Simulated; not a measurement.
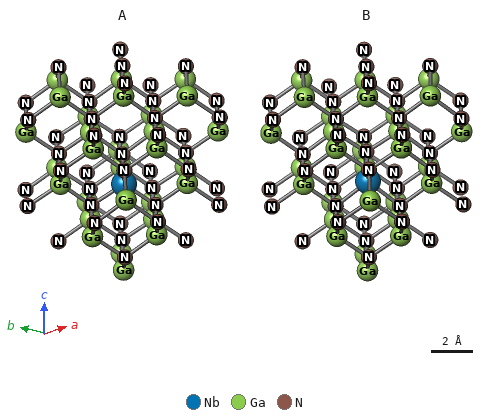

Two geometries of a defect cell of composition Nb2Ga30N32, drawn at one scale. One is the start of a relaxation, the other its converged end. The picture is a ball-and-stick view of the atoms within 5.8 Å of the atom that moves most (axes of the cell of the calculation (origin shifted)), seen from a free direction.

Computed with DFT, PBEsol, PAW, plane waves. Settings: plane-wave cutoff 420 eV; k-point mesh 1 × 1 × 1; mesh shifted by (0.25, 0.25, 0.25); collinear spin; atoms relaxed in a fixed cell; force threshold 0.03 eV/Å; at most 80 steps.

Question: Which one is relaxed?

Answer: Structure B is the relaxed one. The atoms of the start lie slightly off their symmetric places, so part of the fall in energy undoes that. The largest move is that of an N atom, 0.15 Å roughly along [1 1 1]. Largest moves by element: N 0.15 Å, Nb 0.14 Å, Ga 0.07 Å. The lattice vectors keep their values. Some distances before and after: N–Nb 1.916 → 2.048 Å, N–Nb 1.953 → 2.052 Å, N–Nb 1.908 → 1.984 Å, Ga–N 2.005 → 1.941 Å. Bond angles that change, for instance: N–Nb–N 111.6° → 103.1°, N–Nb–N 109.0° → 115.5°, Nb–N–Ga 111.8° → 105.9°. The energy falls by 1.176 eV per cell of the calculation in 6 geometry steps. The largest force component goes from 1.3 to 0.021 eV/Å. The run took 18 s on 1 × NVIDIA GB200 with 8 threads of Arm Neoverse-V2, peak memory 2 GiB.
